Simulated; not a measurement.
# Transmission over the surface Brillouin zone: Ir(111) / 3 x (3 Pt(111), 3 Ir(111)) / Ir(111)

Electrons pass Ir(111) / 3 x (3 Pt(111), 3 Ir(111)) / Ir(111) along the stacking direction (PBE). Each point is one wave vector in the plane, which is kept on the way through; one spin is counted, at 0.01 eV from the Fermi level. The mesh has 30 × 30 points. All parts share one lattice in the plane, so those that would have another are stretched or squeezed there. The atoms stand where they were built, without relaxation. Spin–orbit coupling is left out.

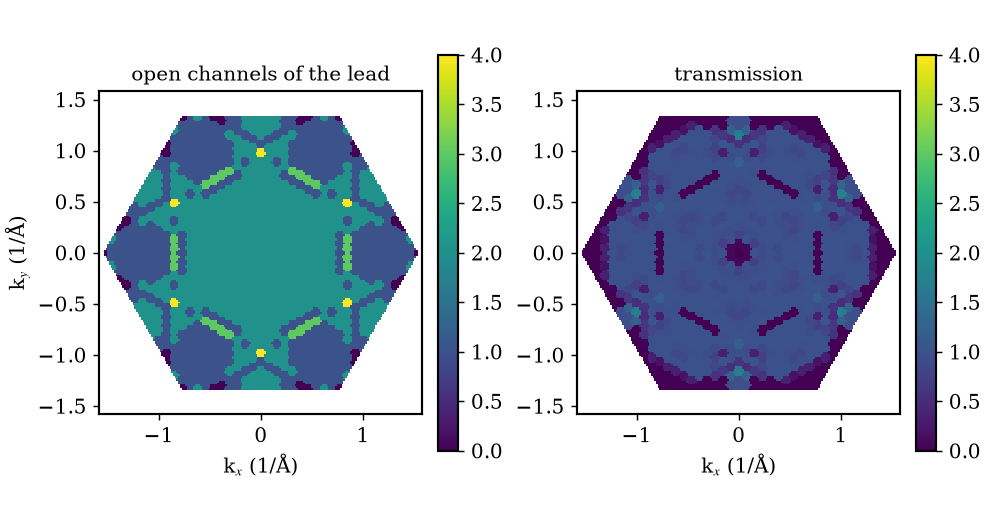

Averaged over the zone the lead offers 1.58 channels a cell and 0.76 passes, 48 %.

Values given without a source come from calculations.

Measured cost: 9.6 min on 4 threads of Arm Neoverse V2, shared host (SCF and transmission, PBE, Ir14Pt9, 23 atoms, k-mesh 16×16×1, cutoff 420 eV).
